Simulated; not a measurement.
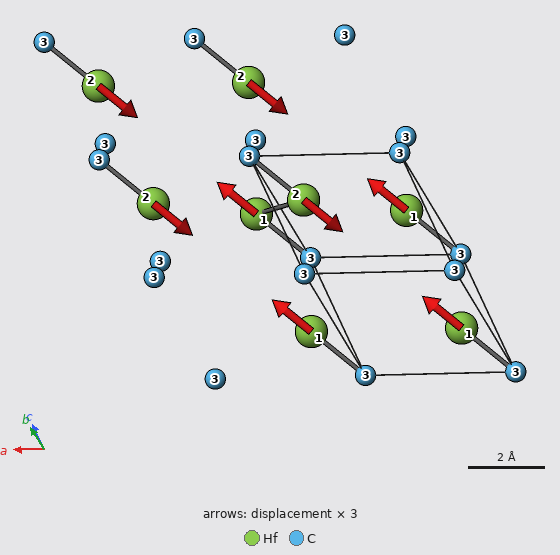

This is a relaxation of crystalline Hf$_{2}$C (a generated structure, set up in R-3m) (coarse preliminary run). The starting structure is drawn; red arrows show the displacements (the part carried along by the change of the cell is left out), 3 times their true length.

The picture is a ball-and-stick view of the cell of the calculation, repeated 2 × 1 × 2 with one cell outlined, seen from a free direction.

Theory: DFT PBE, scalar-relativistic, plane waves, PAW. Set-up: plane-wave cutoff 420 eV; k-point mesh 6 × 6 × 6; occupations gaussian; smearing width 0.1 eV; no spin polarisation; cell and atoms relaxed; force threshold 0.04 eV/Å; at most 70 steps.

What did the optimiser do to the structure, and how much energy did it gain?

After 7 accepted moves (8 points after the start) the energy has fallen by 4.183 eV per cell of the calculation. The largest force component goes from 8.9 to 0.0041 eV/Å. The pressure goes from 33.45 to −0.20 GPa. At 1 point the geometry stayed and the basis and grid were re-selected for the new cell (energy shift of 2.5 meV per cell of the calculation at most each time). The largest moves relative to the cell, 0.45 Å, are those of Hf1 and Hf2. Hf1 goes along [1 1 1]. C stays in place. Cell: a = b = c 3.976 → 3.924 Å (−1.3 %), α 68.5° → 64.2°, β 68.5° → 64.2°, γ 68.5° → 64.2°. Volume −11.1 %. Some distances before and after: Hf1–Hf2 3.499 → 2.843 Å, Hf1–C3 1.842 → 2.342 Å, Hf1–C3 (another image) 2.841 → 2.523 Å, Hf1–Hf2 (another image) 2.669 → 2.882 Å. New near contacts form, among them: Hf1–Hf2 (3.50 → 2.84 Å). Bond angles that change, for instance: Hf2–Hf1–Hf2 114.0° → 92.7°, Hf2–Hf1–C3 75.6° → 56.6°. The space group stays R-3m (No. 166).

Time and hardware: the PBE cell relaxation behind this (3 atoms in its input) needed 57 s on one thread of Intel Xeon at 2.5 GHz (Skylake/Cascade Lake), with a peak memory of 0.38 GiB. The command was `dft run input.yaml --threads 1 --pin off --max-ram 2560MiB --backend cpu --events-out ev --progress --plain --runs-dir out`. The host was shared, so the time is rough. The program was a development build.
